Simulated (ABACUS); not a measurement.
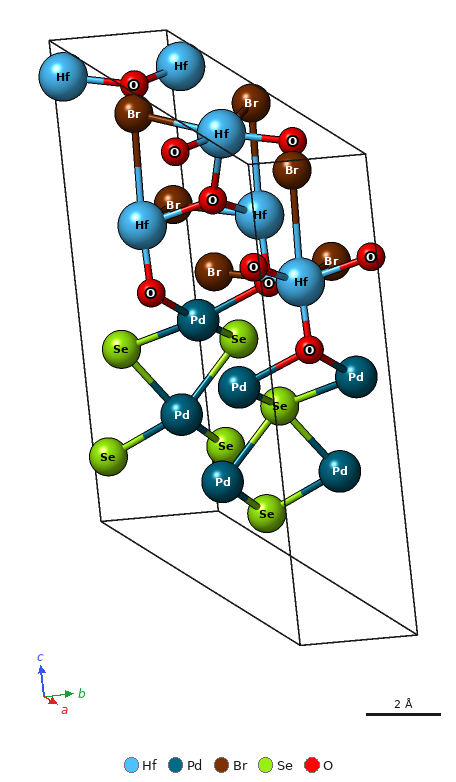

*The structure (ball-and-stick view of the cell 2 times as large as that of the calculation, set on its symmetry axes, seen slightly off an axis). An atom can appear more than once, as a periodic image.*

## Run report: Hf2Pd2Se2Br2O3, band-structure run (part 1 of 4)

- system: Hf2Pd2Se2Br2O3 (Cm, 11 atoms in the cell)
- method: Kohn-Sham DFT of a periodic cell, PBE, SPMS ONCV 1.0 PBE, no spin polarisation (ABACUS 3.10.1)

The structure was built on a prototype by a generator; it need not be a known phase.

**Output**
```
ABACUS v3.10.1

               Atomic-orbital Based Ab-initio Computation at UStc

 ------------------------------------------------------------------------------------

 READING GENERAL INFORMATION
                           global_out_dir = OUT.Hf2Pd2Se2Br2O3/
                           global_in_card = INPUT
                               pseudo_dir = ./
                              orbital_dir = ./
                                    DSIZE = 8
                                    GSIZE = 1

 READING UNITCELL INFORMATION
                                    ntype = 5
                  lattice constant (Bohr) = 1.88973
              lattice constant (Angstrom) = 1

 READING ATOM TYPE 1
                               atom label = Hf
                      L=0, number of zeta = 2
                      L=1, number of zeta = 1
                      L=2, number of zeta = 1
             number of atom for this type = 2

 READING ATOM TYPE 2
                               atom label = Pd
                      L=0, number of zeta = 1
                      L=1, number of zeta = 1
                      L=2, number of zeta = 1
             number of atom for this type = 2

 READING ATOM TYPE 3
                               atom label = Br
                      L=0, number of zeta = 1
                      L=1, number of zeta = 1
             number of atom for this type = 2

 READING ATOM TYPE 4
                               atom label = Se
                      L=0, number of zeta = 1
                      L=1, number of zeta = 1
                      L=2, number of zeta = 1
             number of atom for this type = 2

 READING ATOM TYPE 5
                               atom label = O
                      L=0, number of zeta = 1
                      L=1, number of zeta = 1
             number of atom for this type = 3

                        TOTAL ATOM NUMBER = 11
DIRECT COORDINATES
    atom                   x                   y                   z     mag                  vx                  vy                  vz
taud_Hf1            0.9451400000        0.9451400000        0.0614400000  0.0000        0.0000000000        0.0000000000        0.0000000000
taud_Hf2            0.6062800000        0.6062800000        0.2830900000  0.0000        0.0000000000        0.0000000000        0.0000000000
taud_Pd1            0.1792000000        0.1792000000        0.5096400000  0.0000        0.0000000000        0.0000000000        0.0000000000
taud_Pd2            0.3228600000        0.3228600000        0.7430700000  0.0000        0.0000000000        0.0000000000        0.0000000000
taud_Br1            0.5864500000        0.5864500000        0.0452000000  0.0000        0.0000000000        0.0000000000        0.0000000000
taud_Br2            0.2460400000        0.2460400000        0.2865100000  0.0000        0.0000000000        0.0000000000        0.0000000000
taud_Se1            0.9223200000        0.9223200000        0.8456600000  0.0000        0.0000000000        0.0000000000        0.0000000000
taud_Se2            0.7899100000        0.7899100000        0.5880000000  0.0000        0.0000000000        0.0000000000        0.0000000000
taud_O1            0.5970100000        0.5970100000        0.4212700000  0.0000        0.0000000000        0.0000000000        0.0000000000
taud_O2            0.3855400000        0.3855400000        0.0730200000  0.0000        0.0000000000        0.0000000000        0.0000000000
taud_O3            0.0309400000        0.0309400000        0.2216900000  0.0000        0.0000000000        0.0000000000        0.0000000000

                          Volume (Bohr^3) = 2229.95
                             Volume (A^3) = 330.443

 Lattice vectors: (Cartesian coordinate: in unit of a_0)
             +7.58666            -1.70971            -1.17576
             +7.58666            +1.70971            -1.17576
             -2.02446                  +0            +13.0516
 Reciprocal vectors: (Cartesian coordinate: in unit of 2 pi/a_0)
           +0.0675285           -0.292447          +0.0104745
           +0.0675285           +0.292447          +0.0104745
           +0.0121667                  -0          +0.0785065
 The esolver type has been set to : ksdft_lcao

                PAO radial cut off (Bohr) = 7

 Read in pseudopotential file is 72_Hf_12_2.3_3.0_pbe_n_v1.0.upf
                     pseudopotential type = NC
          exchange-correlation functional = PBE
                 nonlocal core correction = 1
                        valence electrons = 12
                                     lmax = 3
                           number of zeta = 4
                     number of projectors = 8
                           L of projector = 0
                           L of projector = 0
                           L of projector = 1
                           L of projector = 1
                           L of projector = 2
                           L of projector = 2
                           L of projector = 3
                           L of projector = 3
                PAO radial cut off (Bohr) = 7

 Read in pseudopotential file is 46_Pd_18_1.9_2.2_pbe_n_v1.0.upf
                     pseudopotential type = NC
          exchange-correlation functional = PBE
                 nonlocal core correction = 1
                        valence electrons = 18
                                     lmax = 2
                           number of zeta = 3
                     number of projectors = 6
                           L of projector = 0
                           L of projector = 0
                           L of projector = 1
                           L of projector = 1
                           L of projector = 2
                           L of projector = 2
                PAO radial cut off (Bohr) = 7

 Read in pseudopotential file is 35_Br_7_2.1_2.2_pbe_n_v1.0.upf
                     pseudopotential type = NC
          exchange-correlation functional = PBE
                 nonlocal core correction = 1
                        valence electrons = 7
                                     lmax = 2
                           number of zeta = 2
                     number of projectors = 6
                           L of projector = 0
                           L of projector = 0
                           L of projector = 1
                           L of projector = 1
                           L of projector = 2
                           L of projector = 2
                PAO radial cut off (Bohr) = 7

 Read in pseudopotential file is 34_Se_16_1.9_2.1_pbe_n_v1.0.upf
                     pseudopotential type = NC
          exchange-correlation functional = PBE
                 nonlocal core correction = 1
                        valence electrons = 16
                                     lmax = 2
                           number of zeta = 3
                     number of projectors = 6
                           L of projector = 0
                           L of projector = 0
                           L of projector = 1
                           L of projector = 1
                           L of projector = 2
                           L of projector = 2
                PAO radial cut off (Bohr) = 7

 Read in pseudopotential file is 08_O_6_1.2_1.4_pbe_n_v1.0.upf
                     pseudopotential type = NC
          exchange-correlation functional = PBE
                 nonlocal core correction = 1
                        valence electrons = 6
                                     lmax = 2
                           number of zeta = 2
                     number of projectors = 5
                           L of projector = 0
                           L of projector = 0
                           L of projector = 1
                           L of projector = 1
                           L of projector = 2
     initial pseudo atomic orbital number = 76

 SETUP THE ELECTRONS NUMBER
            electron number of element Hf = 12
      total electron number of element Hf = 24
            electron number of element Pd = 18
      total electron number of element Pd = 36
            electron number of element Br = 7
      total electron number of element Br = 14
            electron number of element Se = 16
      total electron number of element Se = 32
             electron number of element O = 6
       total electron number of element O = 18
            AUTOSET number of electrons:  = 124
                           occupied bands = 62
                                   NLOCAL = 76
                                   NBANDS = 76
                                   NBANDS = 76
                                   NLOCAL = 76

%%%%%%%%%%%%%%%%%%%%%%%%%%%%%%%%%%%%%%%%%%%%%%%%%%%%%%%%%%%%%%%%%%%%%%%%%%%%%%%%%%%%%%%%%%%%%%%%%%%%%%%%%%
 Warning: the number of valence electrons in pseudopotential > 4 for Hf: [Xe] 4f14 5d2 6s2
 Warning: the number of valence electrons in pseudopotential > 10 for Pd: [Kr] 4d10
 Warning: the number of valence electrons in pseudopotential > 6 for Se: [Ar] 3d10 4s2 4p4
 Pseudopotentials with additional electrons can yield (more) accurate outcomes, but may be less efficient.
 If you're confident that your chosen pseudopotential is appropriate, you can safely ignore this warning.
%%%%%%%%%%%%%%%%%%%%%%%%%%%%%%%%%%%%%%%%%%%%%%%%%%%%%%%%%%%%%%%%%%%%%%%%%%%%%%%%%%%%%%%%%%%%%%%%%%%%%%%%%%

 SETUP THE PLANE WAVE BASIS
 energy cutoff for charge/potential (unit:Ry) = 400
            fft grid for charge/potential = [ 96, 96, 160 ]
                        fft grid division = [ 4, 4, 4 ]
        big fft grid for charge/potential = [ 24, 24, 40 ]
                                     nbxx = 2880
                                     nrxx = 184320

 SETUP PLANE WAVES FOR CHARGE/POTENTIAL
                    number of plane waves = 301391
                         number of sticks = 2993

 PARALLEL PW FOR CHARGE/POTENTIAL
     PROC   COLUMNS(POT)             PW
        1            374          37673
        2            374          37673
        3            374          37673
        4            374          37673
        5            374          37677
        6            374          37673
        7            375          37675
        8            374          37674
 --------------- sum -------------------
        8           2993         301391
                            number of |g| = 32438
                                  max |g| = 36.1813
                                  min |g| = 0.0184149

----------- Double Check Mixing Parameters Begin ------------
mixing_type: broyden
mixing_beta: 0.7
mixing_gg0: 1
mixing_gg0_min: 0.1
mixing_ndim: 8
----------- Double Check Mixing Parameters End ------------

 LATTICE VECTORS: (CARTESIAN COORDINATE: IN UNIT OF A0)
             +7.58666            -1.70971            -1.17576
             +7.58666            +1.70971            -1.17576
             -2.02446                  +0            +13.0516
                       right hand lattice = 1
                                   NORM_A = 7.8653
                                   NORM_B = 7.8653
                                   NORM_C = 13.2076
                           ALPHA (DEGREE) = 107.192
                           BETA  (DEGREE) = 107.192
                           GAMMA (DEGREE) = 25.1097

 The lattice vectors have been changed (STRU_SIMPLE.cif)

(for optimal symmetric configuration:)
                             BRAVAIS TYPE = 13
                     BRAVAIS LATTICE NAME = 13. Monoclinic A (base-center)
                                    ibrav = 13
                                    IBRAV = 13
                                  BRAVAIS = BASE CENTERED MONOLINIC CELL
                       LATTICE CONSTANT A = 15.3545
                                B/A RATIO = 0.222699
                                C/A RATIO = 1.10407
                                COS(BETA) = -0.66982
Original cell was already a primitive cell.
                        ROTATION MATRICES = 4
              PURE POINT GROUP OPERATIONS = 2
                   SPACE GROUP OPERATIONS = 2
                                       C2 = 0
                                       C3 = 0
                                       C4 = 0
                                       C6 = 0
                                       S1 = 1
                                       S3 = 0
                                       S4 = 0
                                       S6 = 0
                              POINT GROUP = C_1h
                                       C2 = 0
                                       C3 = 0
                                       C4 = 0
                                       C6 = 0
                                       S1 = 1
                                       S3 = 0
                                       S4 = 0
                                       S6 = 0
               POINT GROUP IN SPACE GROUP = C_1h

 SETUP K-POINTS
                                    nspin = 1
                   Input type of k points = Monkhorst-Pack(Gamma)
                                   nkstot = 36
                       right hand lattice = 1
(for reciprocal lattice: )
                             BRAVAIS TYPE = 13
                     BRAVAIS LATTICE NAME = 13. Monoclinic A (base-center)
                                    ibrav = 13
                       right hand lattice = 1
(for k-lattice: )
                             BRAVAIS TYPE = 13
                     BRAVAIS LATTICE NAME = 13. Monoclinic A (base-center)
                                    ibrav = 13
                       right hand lattice = 1
                        ROTATION MATRICES = 4
                               nkstot_ibz = 13
K-POINTS REDUCTION ACCORDING TO SYMMETRY
     IBZ    DIRECT_X    DIRECT_Y    DIRECT_Z  WEIGHT  ibz2bz
       1  0.00000000  0.00000000  0.00000000  0.0278       0
       2  0.16666667  0.00000000  0.00000000  0.1111       1
       3  0.33333333  0.00000000  0.00000000  0.1111       2
       4  0.50000000  0.00000000  0.00000000  0.0556       3
       5  0.16666667  0.16666667  0.00000000  0.0556       7
       6  0.33333333  0.16666667  0.00000000  0.1111       8
       7  0.50000000  0.16666667  0.00000000  0.1111       9
       8 -0.16666667  0.33333333  0.00000000  0.1111      10
       9 -0.16666667  0.16666667  0.00000000  0.0556      11
      10  0.33333333  0.33333333  0.00000000  0.0556      14
      11  0.50000000  0.33333333  0.00000000  0.1111      15
      12 -0.33333333  0.33333333  0.00000000  0.0556      16
      13  0.50000000  0.50000000  0.00000000  0.0278      21

                               nkstot now = 13
[... K-POINTS DIRECT COORDINATES: 13 rows ...]

           k-point number in this process = 13
       minimum distributed K point number = 13
[... stars of the k points ...]

[... K-POINTS CARTESIAN COORDINATES: 13 rows ...]

[... K-POINTS DIRECT COORDINATES: 13 rows ...]

 SETUP PLANE WAVES FOR WAVE FUNCTIONS
     energy cutoff for wavefunc (unit:Ry) = 100
              fft grid for wave functions = [ 96, 96, 160 ]
                    number of plane waves = 45403
                         number of sticks = 839

 PARALLEL PW FOR WAVE FUNCTIONS
     PROC   COLUMNS(POT)             PW
        1            104           5673
        2            104           5673
        3            105           5679
        4            105           5679
        5            105           5679
        6            105           5674
        7            106           5674
        8            105           5672
 --------------- sum -------------------
        8            839          45403

 SET NONLOCAL PSEUDOPOTENTIAL PROJECTORS
 SET NONLOCAL PSEUDOPOTENTIAL PROJECTORS
 SET NONLOCAL PSEUDOPOTENTIAL PROJECTORS
 SET NONLOCAL PSEUDOPOTENTIAL PROJECTORS
 SET NONLOCAL PSEUDOPOTENTIAL PROJECTORS
 max number of nonlocal projetors among all species is 8

 -------------------------------------------
 SELF-CONSISTENT
 -------------------------------------------

 SETUP SEARCHING RADIUS FOR PROGRAM TO SEARCH ADJACENT ATOMS
                  longest orb rcut (Bohr) = 8
   longest nonlocal projector rcut (Bohr) = 2.98
                     search radius (Bohr) = 22
              searching radius is (Bohr)) = 22
         searching radius unit is (Bohr)) = 1.89
                         PeriodicBoundary = 1
                        Radius(unit:lat0) = 11.6
                                   glayer = [ 5, 5, 2 ]
                             glayer_minus = [ 4, 4, 1 ]

Find the coordinate range of the input atom(unit:lat0).
                                  min_tau = [ -62.7, -13.7, -23.9 ]
                                  max_tau = [ 76.9, 13.7, 31.4 ]
                                BoxNumber = [ 9, 9, 3 ]

 SETUP EXTENDED REAL SPACE GRID FOR GRID INTEGRATION
                          real space grid = [ 96, 96, 160 ]
                 big cell numbers in grid = [ 24, 24, 40 ]
             meshcell numbers in big cell = [ 4, 4, 4 ]
                        extended fft grid = [ 31, 31, 14 ]
                dimension of extened grid = [ 87, 87, 69 ]
                            UnitCellTotal = 75
              Atom number in sub-FFT-grid = 8
    Local orbitals number in sub-FFT-grid = 54
                                ParaV.nnr = 4528
                                 init_chg = atomic

 LCAO ALGORITHM --------------- ION=   1  ELEC=   1--------------------------------

 Density error is 0.0980656507745
----------------------------------------------------------
     Energy           Rydberg                 eV
----------------------------------------------------------
 E_KohnSham     -1379.3522035433     -18767.0495170445
 E_Harris       -1399.1217084994     -19036.0274310873
 E_Fermi        0.4628729204         6.2977091671
----------------------------------------------------------

 LCAO ALGORITHM --------------- ION=   1  ELEC=   2--------------------------------

 Density error is 0.0830567136474
----------------------------------------------------------
     Energy           Rydberg                 eV
----------------------------------------------------------
 E_KohnSham     -1379.6493637299     -18771.0925888017
 E_Harris       -1377.6074577869     -18743.3110331960
 E_Fermi        0.3726778423         5.0705421742
----------------------------------------------------------

 LCAO ALGORITHM --------------- ION=   1  ELEC=   3--------------------------------

 Density error is 0.0384488654031
----------------------------------------------------------
     Energy           Rydberg                 eV
```

Cost: the PBE band structure behind this (11 atoms in its input) took 25 s of wall time on 8 MPI ranks of Intel Xeon Platinum 8488C (Sapphire Rapids). The host was shared with other jobs, which can slow a run.
